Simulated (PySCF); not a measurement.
**C5H5N (SMILES CC1(C#N)C=C1): density, localisation and related maps**

```xyz
11

C    -1.2321   -0.5632   -0.0292
C     0.0763    0.2054   -0.0780
C    -0.0312    1.5150   -0.6347
N    -0.1145    2.5668   -1.0817
C     1.3995   -0.5144   -0.2281
C     1.1602   -0.0323    0.9516
H    -1.9660   -0.0313    0.5749
H    -1.0673   -1.5469    0.4055
H    -1.6411   -0.6866   -1.0312
H     2.0115   -1.0401   -0.9177
H     1.4263    0.1383    1.9648
```

Geometry: GFN2-xTB.

Level of theory: PySCF, B3LYP/pcSseg-1, SCF density, gas phase, non-relativistic.

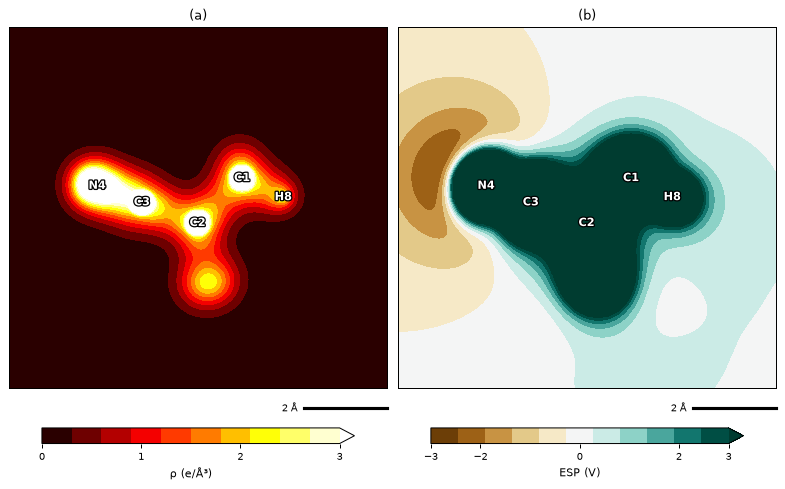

Figure 1. (a) total electron density; (b) electrostatic potential on the plane of atoms C1, C2 and C3.

**What do the fields say about this system?**

The section cuts through C, N and H sites.
C–N (1.15 Å): the density is about 3.6 e/Å³ at the midpoint.
C–H (1.09 Å): ρ is about 2 e/Å³ halfway.
C–C (1.43 Å): ρ at the midpoint is about 1.9 e/Å³.
In this plane, outside the dense part of the molecule, the potential is most negative (−2.5 V) near N4.

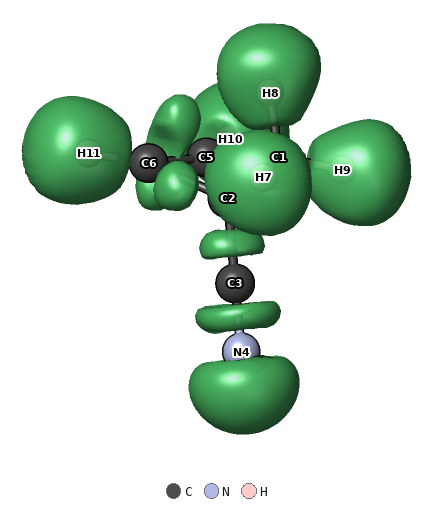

Figure 2. Isosurface of the ELF at 0.8 (green), seen at an oblique angle. Only the valence region is drawn (cores and ρ < 0.01 e/Å³ removed).

**Identify the bonds, lone pairs and shells in this picture.**

The ELF exceeds this value in five regions between bonded C–C atoms (shared pairs), one region between bonded C–N atoms (shared pairs), five regions around hydrogen nuclei and one lobe on N, pointing away from the bonds (lone pairs). Profiles from the grid: C–N (1.15 Å): the ELF peaks at about 0.85 between the atoms: a multiple bond. C–C (1.30 Å): the ELF peaks at about 0.85 between the atoms: a multiple bond.

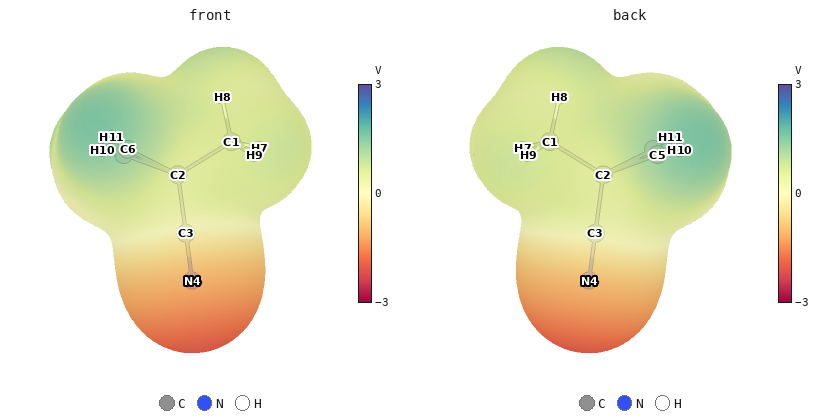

Figure 3. The electrostatic potential painted on the density surface at 0.002 e/bohr³, seen from the front and from behind; red is negative and blue positive.

**Where is the surface potential most negative and most positive?**

The most negative region (about −2.0 V) lies over N4, the most positive (about +1.6 V) over H10 and H11. N4 is a likely acceptor of a hydrogen bond.

**What dipole moment does the calculation give?**

Its dipole moment is 4.40 D.

The B3LYP/pcSseg-1 NMR shielding run behind this (11 atoms in its input) took 12 s (wall time) on one thread of AMD EPYC 7B13, with a peak memory of 0.57 GiB. The host was shared with other jobs, which can slow a run.
